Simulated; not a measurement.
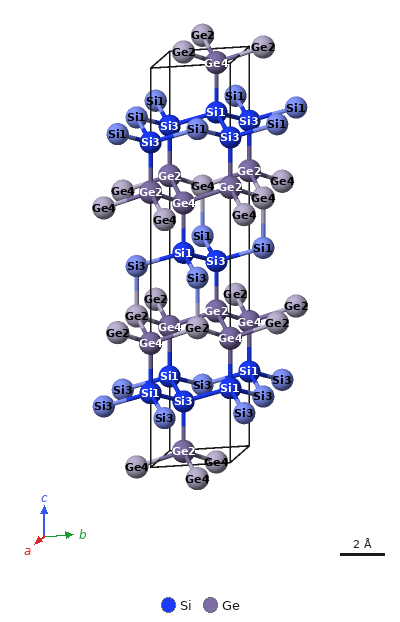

The structure (ball-and-stick view of the cell 3 times as large as that of the calculation, set on its symmetry axes, seen slightly off an axis; neighbours outside the cell are drawn fainter; atoms are numbered from 1 in the order of the input). Near neighbours in the crystal (not all of them lie inside the picture): Si has 1 Ge at 2.34 Å and 3 Si at 2.32 Å; Ge has 3 Ge at 2.36 Å and 1 Si at 2.34 Å.

**GeSi: a changed input and its effect**

System: GeSi (R-3m, 4 atoms in the cell).
Method of run A: DFT, PBE, plane waves, PAW, no spin polarisation.

The structure was built on a prototype by a generator. The geometry comes from this level: r2SCAN (a point of a series of volumes). Text and figures count atoms from 1; the logs count them from 0 in places.

## The input, run A
```yaml
crystal:
  lattice:
    - [1.9089180767, 1.1021143654, 6.2348756012]
    - [-1.9089180767, 1.1021143654, 6.2348756012]
    - [0.0, -2.2042287309, 6.2348756012]
  atoms:
    - { symbol: Si, position: [0.1861189418, 0.1861189418, 0.1861189418] }
    - { symbol: Ge, position: [0.6889769731, 0.6889769731, 0.6889769731] }
    - { symbol: Si, position: [0.8138810582, 0.8138810582, 0.8138810582] }
    - { symbol: Ge, position: [0.3110230269, 0.3110230269, 0.3110230269] }
kpoints:
  mp_grid: { grid: [4, 4, 4] }
hamiltonian:
  xc: pbe
scf:
  occupations: { method: fermi_dirac, width: 0.02 }
  n_extra_bands: 5
output:
  forces: true
  stress: true
  eigenvalues: true
basis:
  ecutwfc: 260
```

Launched with:
```bash
dft run input.yaml --threads 2 --pin off --max-ram 2764MiB --backend cpu --events-out ev --progress --plain --runs-dir out
```

Hardware: 2 threads of Arm Neoverse V1, 24 GiB of memory available, shared host.

## Output, shortened to warnings, some set-up lines, iterations and results (run A)
```
Warning: basis.ecutwfc = 260 eV is below the records' recommended 420 eV, and the density's cutoff is lower with it unless basis.ecutrho_ratio is high enough to keep the records' density cutoff: compare with a run at a higher cutoff
Basis set: ecut = 260 eV, 707 PW (Γ), FFT grids on a1−a3, a2−a3, a3, exchange–correlation on 48×48×72 points (8 copies of the dense FFT grid, shifted against one another)
Symmetry: 12 space group operations
k-points: 13 of 64
Initial density: superposition of atomic densities (neutral atoms: chi_scale 0, normalization atom), corrected by the library's trained network
[...]
SCF iter   1: F=—  HF=-9859.401748 eV  |F-HF|=—  |Δ(HF+E_count)|=         —  Δρ=4.24e-3  dr2=6.75e-3  ethr=1.77e-3  ⟨swp⟩=7.0  Hψ=1450  notcnv=0
SCF iter   2: F=—  HF=-9859.271682 eV  |F-HF|=—  |Δ(HF+E_count)|=   1.30e-1  Δρ=5.94e-3  dr2=1.91e-2  ethr=1.87e-5  ⟨swp⟩=2.2  Hψ=694  notcnv=0  defer=11
SCF iter   3: F=—  HF=-9859.268206 eV  |F-HF|=—  |Δ(HF+E_count)|=   3.48e-3  Δρ=2.49e-3  dr2=2.94e-3  ethr=1.87e-5  ⟨swp⟩=2.0  Hψ=444  notcnv=0  defer=11
SCF iter   4: F=—  HF=-9859.266597 eV  |F-HF|=—  |Δ(HF+E_count)|=   1.61e-3  Δρ=2.47e-4  dr2=3.79e-5  ethr=8.18e-6  ⟨swp⟩=2.5  Hψ=394  notcnv=0  defer=11
SCF iter   5: F=—  HF=-9859.266385 eV  |F-HF|=—  |Δ(HF+E_count)|=   2.13e-4  Δρ=4.79e-5  dr2=1.67e-6  ethr=1.05e-7  ⟨swp⟩=2.0  Hψ=522  notcnv=0  defer=11
SCF iter   6: F=-9859.266388 eV  HF=-9859.266388 eV  |F-HF|=1.17e-7  |Δ(HF+E_count)|=   2.90e-6  Δρ=8.24e-6  dr2=6.55e-8  ethr=2.78e-10  ⟨swp⟩=6.2  Hψ=1437  notcnv=0
SCF 1 converged in 6 iterations: F = -9859.266388 eV  dr2 = 6.55e-8
SCF converged after 6 iterations
Free energy (F): -9859.266388 eV
Harris-Foulkes:  -9859.266388 eV  (|F-HF|=1.17e-7)
Internal energy: -9859.266386 eV  (E = F + TS)
E sigma→0 (E₀):  -9859.266387 eV
Entropy (-TS):   -0.000002 eV (-0.001 meV/atom)
Fermi energy:    8.805505 eV
--- Per-component energies (eV) ---
  E_band       = -287.417969
  E_kinetic    = 310.546838
  E_local      = -6029.435887  (includes V_loc(G=0)·N_el)
  E_nonlocal   = 914.788913
  E_hartree    = 2711.251836
  E_xc         = -263.736069
  E_vxc        = -225.721667  (∫ρ·V_xc dr)
  E_paw        = -5088.108087  (= ΣΔE_a)
  E_vpaw       = -680.025338  (= ΣTr[D̂ρ^β])
  E_aug_tail   = -0.070661  (compensation charges beyond the density's cutoff)
  E_ewald      = -2414.503269
  E_smearing   = -0.000002  (= −TS)
  E_closure    = 0.000000  (closes the sum)
  Σ components = -9859.266388   (vs F -9859.266388, Δ=0.00e0)
--- Forces (eV/Å), atoms counted from 1 ---
  atom   1  Si     0.00000000     0.00000000    -0.11814078
  atom   2  Ge    -0.00000000    -0.00000000     0.15808592
  atom   3  Si     0.00000000    -0.00000000     0.11814078
  atom   4  Ge    -0.00000000     0.00000000    -0.15808592
  max |Σ_I F_I| component: 9.25e-18 eV/Å
--- Stress (GPa, compression-positive) ---
       12.263731       0.000000      -0.000000
        0.000000      12.263731       0.000000
       -0.000000       0.000000      10.290353
  P = ⅓ Tr σ = 11.6059 GPa (116.059 kbar)
```

For run B the input was changed thus:
```diff
-    - [1.9089180767, 1.1021143654, 6.2348756012]
-    - [-1.9089180767, 1.1021143654, 6.2348756012]
-    - [0.0, -2.2042287309, 6.2348756012]
+    - [2.0382808412, 1.1768019923, 6.657398052]
+    - [-2.0382808412, 1.1768019923, 6.657398052]
+    - [0.0, -2.3536039848, 6.657398052]
```

Predict how the results change.

With the same functional and potentials, run B lies 41.8 meV per atom lower. The gap of 0.39 eV on the mesh closes. The pressure goes from 11.61 to −5.20 GPa. The largest force goes from 0.158 to 0.038 eV/Å. The volume per atom goes from 19.68 to 23.95 Å³. The number of SCF iterations is the same. The plane waves at Γ go from 707 to 923.

## Output, shortened to warnings, some set-up lines, iterations and results (run B)
```
Warning: basis.ecutwfc = 260 eV is below the records' recommended 420 eV, and the density's cutoff is lower with it unless basis.ecutrho_ratio is high enough to keep the records' density cutoff: compare with a run at a higher cutoff
Basis set: ecut = 260 eV, 923 PW (Γ), FFT grids on a1−a3, a2−a3, a3, exchange–correlation on 48×48×80 points (8 copies of the dense FFT grid, shifted against one another)
Symmetry: 12 space group operations
k-points: 13 of 64
Initial density: superposition of atomic densities (neutral atoms: chi_scale 0, normalization atom), corrected by the library's trained network
[...]
SCF iter   1: F=—  HF=-9859.567891 eV  |F-HF|=—  |Δ(HF+E_count)|=         —  Δρ=3.81e-3  dr2=5.90e-3  ethr=1.77e-3  ⟨swp⟩=6.7  Hψ=1404  notcnv=0
SCF iter   2: F=—  HF=-9859.555747 eV  |F-HF|=—  |Δ(HF+E_count)|=   1.21e-2  Δρ=1.27e-2  dr2=9.38e-2  ethr=1.64e-5  ⟨swp⟩=3.0  Hψ=978  notcnv=0  defer=10
SCF iter   3: F=—  HF=-9859.434939 eV  |F-HF|=—  |Δ(HF+E_count)|=   1.21e-1  Δρ=7.56e-4  dr2=8.46e-4  ethr=1.64e-5  ⟨swp⟩=3.3  Hψ=686  notcnv=0  defer=10
SCF iter   4: F=—  HF=-9859.433430 eV  |F-HF|=—  |Δ(HF+E_count)|=   1.51e-3  Δρ=1.04e-4  dr2=1.68e-5  ethr=2.35e-6  ⟨swp⟩=2.0  Hψ=547  notcnv=0  defer=10
SCF iter   5: F=—  HF=-9859.433518 eV  |F-HF|=—  |Δ(HF+E_count)|=   8.78e-5  Δρ=1.88e-5  dr2=6.66e-7  ethr=4.66e-8  ⟨swp⟩=2.0  Hψ=532  notcnv=0  defer=10
SCF iter   6: F=-9859.433518 eV  HF=-9859.433518 eV  |F-HF|=2.49e-9  |Δ(HF+E_count)|=   1.02e-7  Δρ=3.76e-6  dr2=1.87e-8  ethr=2.78e-10  ⟨swp⟩=7.5  Hψ=1275  notcnv=0
SCF 1 converged in 6 iterations: F = -9859.433518 eV  dr2 = 1.87e-8
SCF converged after 6 iterations
Free energy (F): -9859.433518 eV
Harris-Foulkes:  -9859.433518 eV  (|F-HF|=2.49e-9)
Internal energy: -9859.432392 eV  (E = F + TS)
E sigma→0 (E₀):  -9859.432955 eV
Entropy (-TS):   -0.001126 eV (-0.281 meV/atom)
Fermi energy:    6.287398 eV
--- Per-component energies (eV) ---
  E_band       = -357.748088
  E_kinetic    = 298.568962
  E_local      = -6253.627175  (includes V_loc(G=0)·N_el)
  E_nonlocal   = 909.689449
  E_hartree    = 2791.206412
  E_xc         = -258.246938
  E_vxc        = -218.365005  (∫ρ·V_xc dr)
  E_paw        = -5085.690535  (= ΣΔE_a)
  E_vpaw       = -676.363257  (= ΣTr[D̂ρ^β])
  E_aug_tail   = -0.069622  (compensation charges beyond the density's cutoff)
  E_ewald      = -2261.262944
  E_smearing   = -0.001126  (= −TS)
  E_closure    = 0.000000  (closes the sum)
  Σ components = -9859.433518   (vs F -9859.433518, Δ=0.00e0)
--- Forces (eV/Å), atoms counted from 1 ---
  atom   1  Si     0.00000000     0.00000000    -0.03787659
  atom   2  Ge    -0.00000000     0.00000000    -0.02035985
  atom   3  Si     0.00000000    -0.00000000     0.03787659
  atom   4  Ge    -0.00000000    -0.00000000     0.02035985
  max |Σ_I F_I| component: 9.25e-18 eV/Å
--- Stress (GPa, compression-positive) ---
       -4.910901       0.000000       0.000000
        0.000000      -4.910901       0.000000
        0.000000       0.000000      -5.792901
  P = ⅓ Tr σ = -5.2049 GPa (-52.049 kbar)
```

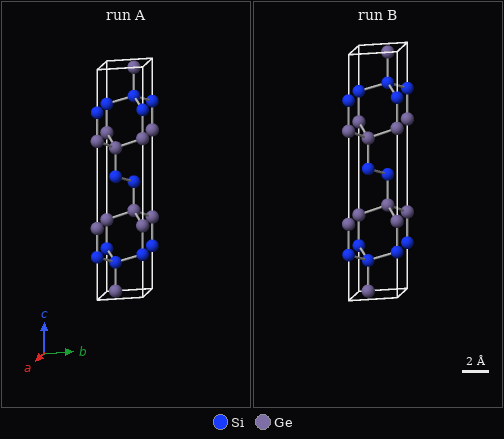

The two input geometries at one scale (ball-and-stick view of the cell 3 times as large as that of the calculation, set on its symmetry axes, seen slightly off an axis). No atom moves by more than 0.005 Å relative to the cell. The drawn cell changes as follows: a = b 3.818 → 4.077 Å (+6.8 %), c 18.705 → 19.972 Å (+6.8 %); the volume changes by +21.7 %. Among the contacts that change: Ge–Ge 2.357 → 2.517 Å, Ge–Si 2.336 → 2.495 Å, Si–Si 2.321 → 2.479 Å.

## The two runs side by side

```tsv
quantity	run A	run B
outcome	converged	converged
free energy per atom (eV)	−2464.8166	−2464.8584
gap on the mesh (eV)	0.39	0.00
pressure (GPa)	11.61	−5.20
volume per atom (Å³)	19.68	23.95
largest force (eV/Å)	0.158	0.038
SCF iterations	6	6
irreducible k-points	13	13
plane waves at Γ	707	923
wall time (shared host)	0.64 s	0.73 s
```

For both runs: Warnings: the cutoff is below the recommended one.
